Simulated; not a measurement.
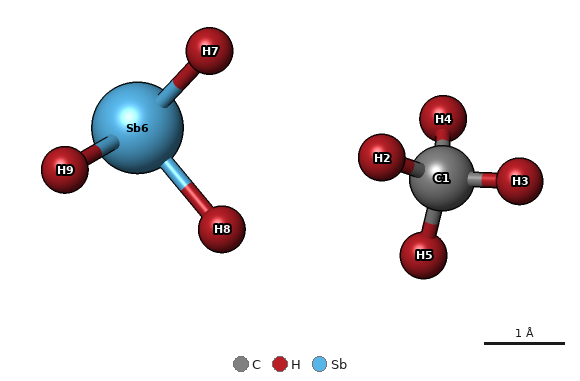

CH$_{7}$Sb (coarse preliminary run), before the relaxation. The picture is a ball-and-stick view, seen at a tilt.

Computed with RKS PBE-D4/def2-SVP.

Input
```yaml
crystal:
  periodic: [false, false, false]
  atoms:
    - {symbol: C, position_ang: [0.035100, -0.025800, -1.713400]}
    - {symbol: H, position_ang: [-0.489500, 0.817100, -1.282000]}
    - {symbol: H, position_ang: [-0.046000, 0.008900, -2.792400]}
    - {symbol: H, position_ang: [-0.400400, -0.946600, -1.347500]}
    - {symbol: H, position_ang: [1.077600, 0.016600, -1.426200]}
    - {symbol: Sb, position_ang: [-0.029500, -0.498600, 2.659200]}
    - {symbol: H, position_ang: [-1.245100, -0.279400, 1.517700]}
    - {symbol: H, position_ang: [1.117400, -0.258800, 1.457400]}
    - {symbol: H, position_ang: [-0.019700, 1.166600, 2.927300]}
basis:
  gaussian: {orbitals: def2-SVP}
hamiltonian: {xc: pbe, dispersion: d4}
relax: {f_tol: 0.03, max_steps: 250}
```

Command:
```bash
dft run in.yaml --threads 4 --pin off --events-out ev --progress --plain --max-ram 9574MiB
```

Q: What does the optimiser find from here?

A: Over 3 geometry steps the energy falls by 9.59 kJ/mol. Largest force component: 0.83 eV/Å at the start, 0.0045 eV/Å at the end. The largest move after the best rigid fit is that of H9, 0.078 Å. By element the largest moves are H 0.078 Å, Sb 0.013 Å, C 0.010 Å. Among the contacts that change: Sb6–H7 1.682 → 1.734 Å, Sb6–H9 1.687 → 1.734 Å, C1–H2 1.082 → 1.106 Å. Bond angles that change, for instance: H8–Sb6–H9 88.2° → 90.4°.

The structure at the end:

```xyz
9

C     0.0316   -0.0304   -1.7213
H    -0.5045    0.8232   -1.2665
H    -0.0433    0.0270   -2.8234
H    -0.4212   -0.9754   -1.3673
H     1.0950    0.0027   -1.4188
Sb   -0.0272   -0.4944    2.6709
H    -1.2787   -0.2885    1.4890
H     1.1800   -0.2742    1.4467
H    -0.0318    1.2100    2.9906
```

After the run, drawn alike:

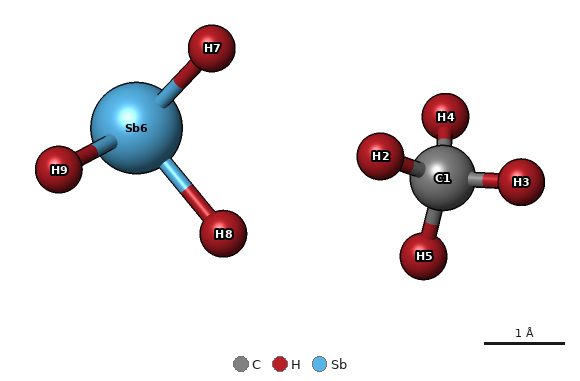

Limits of the set-up: the start holds two separate molecules, 2.9 Å apart at their closest, whose relative position is a soft coordinate.

Timing: the run behind this (9 atoms in its input) needed 3.2 s on 4 threads of Arm Neoverse V1. The host was shared with other jobs. The program was a development build.
